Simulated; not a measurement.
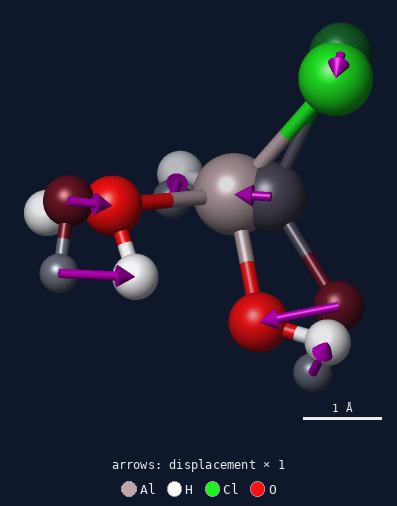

A relaxation of AlH₄O₂Cl. The starting structure is drawn faded, the final one solid; purple arrows show the displacements, at their true length. The two geometries are superimposed by the best rigid fit.

A ball-and-stick model, seen from a free direction.

The run was meant to prepare an end point of a later path (reaction) calculation, from a guessed geometry; whether the relaxed structure still is that end point isn't judged here.

Computed with RKS PBE-D4/6-31G* in the program. Set-up: no spin polarisation; force threshold 0.03 eV/Å; at most 50 steps.

**What happened in the run?**

The largest move after the best rigid fit is that of an O atom, 1.06 Å. By element the largest moves are O 1.06 Å, H 1.02 Å, Al 0.49 Å, Cl 0.40 Å. Some distances before and after: Al–H 3.348 → 2.237 Å, Al–O 2.962 → 2.011 Å, Al–O 1.725 → 1.766 Å, Al–Cl 2.107 → 2.141 Å. New bonds form, among them: Al–O (2.96 → 2.01 Å). Bond angles that change, for instance: H–O–H 103.4° → 107.0°, H–Al–O 123.1° → 119.6°, Al–O–H 117.8° → 120.2°. Among other motions, groups turn about Al–O by about 135°. After 19 accepted moves (24 points after the start) the energy has fallen by 90.8 kJ/mol. The largest force component goes from 0.76 to 0.022 eV/Å. The line search rejected the trial steps at points 10, 14, 16, 20, 23 of the run, counted from 0. Cost: 67 s on 1 thread of Arm Neoverse V1 (shared host), peak memory 0.15 GiB.
